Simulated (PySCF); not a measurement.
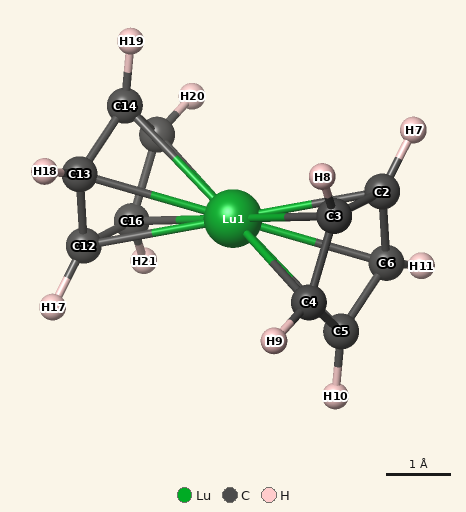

Starting structure of C₁₀H₁₀Lu (charge +1). Style: ball-and-stick. Shown from a free direction.

Computed with RKS r2SCAN, Lu lcecp-1-SVP with ECP60, C def2-SVP, H def2-SVP; non-relativistic Hamiltonian with scalar-relativistic core potentials; density fitting in PySCF 2.14.0.

Input
```
mol = gto.M(atom='''
Lu    -0.00000    -0.00000     0.00000
C      0.00000     1.21000     2.19340
C     -1.15078     0.37391     2.19340
C     -0.71122    -0.97891     2.19340
C      0.71122    -0.97891     2.19340
C      1.15078     0.37391     2.19340
H      0.00000     2.29997     2.24340
H     -2.18740     0.71073     2.24340
H     -1.35189    -1.86071     2.24340
H      1.35189    -1.86072     2.24340
H      2.18740     0.71073     2.24340
C     -0.00000    -1.21000    -2.19340
C     -1.15078    -0.37391    -2.19340
C     -0.71122     0.97891    -2.19340
C      0.71122     0.97891    -2.19340
C      1.15078    -0.37391    -2.19340
H     -0.00000    -2.29997    -2.24340
H     -2.18740    -0.71073    -2.24340
H     -1.35189     1.86072    -2.24340
H      1.35189     1.86071    -2.24340
H      2.18740    -0.71073    -2.24340''',
    basis={'Lu': 'lcecp-1-SVP', 'C': 'def2-SVP', 'H': 'def2-SVP'},
    ecp={'Lu': 'lcecp-1-SVP'},
    charge=1, spin=0)
mf = dft.RKS(mol, xc='R2SCAN')
mf.grids.atom_grid = (50, 194)  # f atoms: at least (60, 302), unpruned
mf = mf.density_fit()  # Lu AutoAux, C def2-universal-JKFIT, H def2-universal-JKFIT
mf.conv_tol = 1e-08; mf.max_cycle = 55
mf.kernel(dm0)
# quasi-Newton relaxation in Cartesian coordinates to a largest gradient under 0.00045 Eh/bohr, steps kept in the point group
```

Command:
```bash
OMP_NUM_THREADS=4 python run.py
```

### What does the optimiser find from here?

The largest moves after the best rigid fit, 0.058 Å, are those of 20 atoms (C2, C3, C4, C5 and others). Largest moves by element: H 0.058 Å, C 0.057 Å. Lu stays in place. Some distances before and after: Lu1–C12 2.505 → 2.556 Å. Over 5 geometry steps the energy falls by 0.056 eV. Largest force component: 0.21 eV/Å at the start, 0.0052 eV/Å at the end.

The structure at the end:

```xyz
21

Lu    0.0000    0.0000    0.0000
C     0.0000    1.2122    2.2507
C    -1.1528    0.3746    2.2507
C    -0.7125   -0.9807    2.2507
C     0.7125   -0.9807    2.2507
C     1.1529    0.3746    2.2507
H     0.0000    2.3041    2.3010
H    -2.1913    0.7120    2.3010
H    -1.3543   -1.8640    2.3010
H     1.3543   -1.8640    2.3010
H     2.1913    0.7120    2.3010
C     0.0000   -1.2122   -2.2507
C    -1.1529   -0.3746   -2.2507
C    -0.7125    0.9807   -2.2507
C     0.7125    0.9807   -2.2507
C     1.1528   -0.3746   -2.2507
H     0.0000   -2.3041   -2.3010
H    -2.1913   -0.7120   -2.3010
H    -1.3543    1.8640   -2.3010
H     1.3543    1.8640   -2.3010
H     2.1913   -0.7120   -2.3010
```

The end point in the same view:

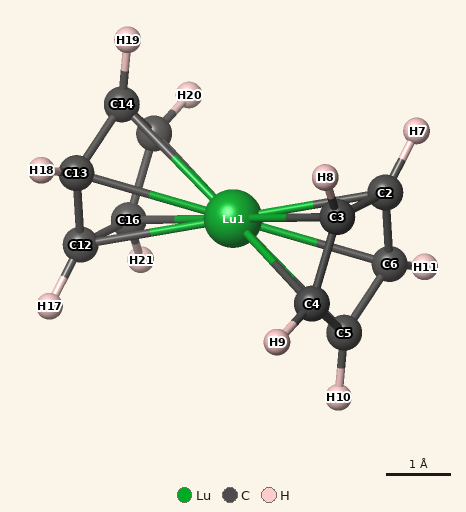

Cost: the PySCF run behind this (21 atoms in its input) took 2 min of wall time on 4 threads of Arm Neoverse V1. The host was shared, so the time is rough.
